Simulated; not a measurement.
# Relaxation around Cd on the Ga site in GaAs

Cd on the Ga site in GaAs, a crystal with space group F4̄3m: neutral, in a supercell of 54 atoms whose total spin moment was set to 1 μB. The atoms were relaxed with r²SCAN.

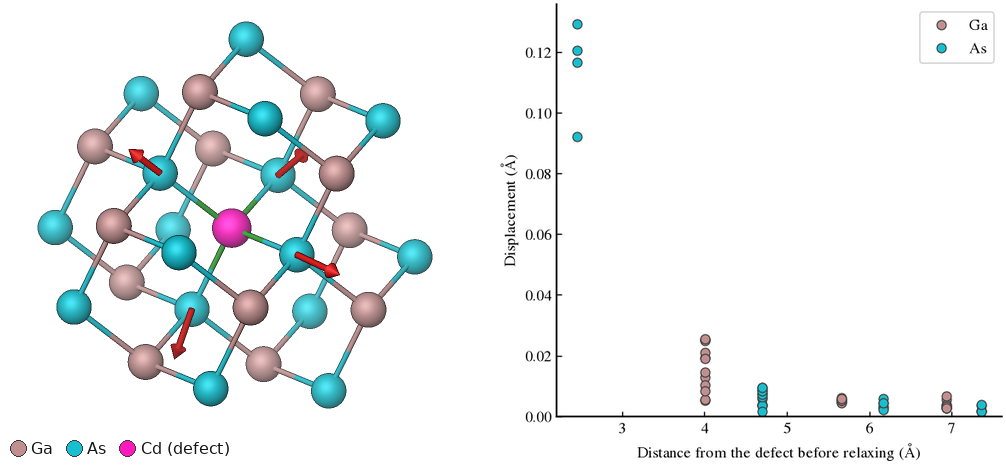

Left: the surroundings of the defect before relaxing, with arrows 12 times as long as the displacements. Right: how far each other atom moves.

The nearest neighbours of the Cd atom are four As. Their distance from it grows from 2.45 to 2.57 Å on average. The largest displacement of another atom is 0.13 Å; beyond 6.0 Å, half the shortest distance between a defect and its periodic image, no atom moves by more than 0.01 Å.

Measured cost: 66 s on 1 × NVIDIA H100 80GB HBM3 with 5 threads of AMD EPYC 7R13 (Zen 3), shared host (relaxation of atoms, r2SCAN, spin-polarised, CdGa26As27, 54 atoms, k-mesh 2×2×2, cutoff 500 eV).
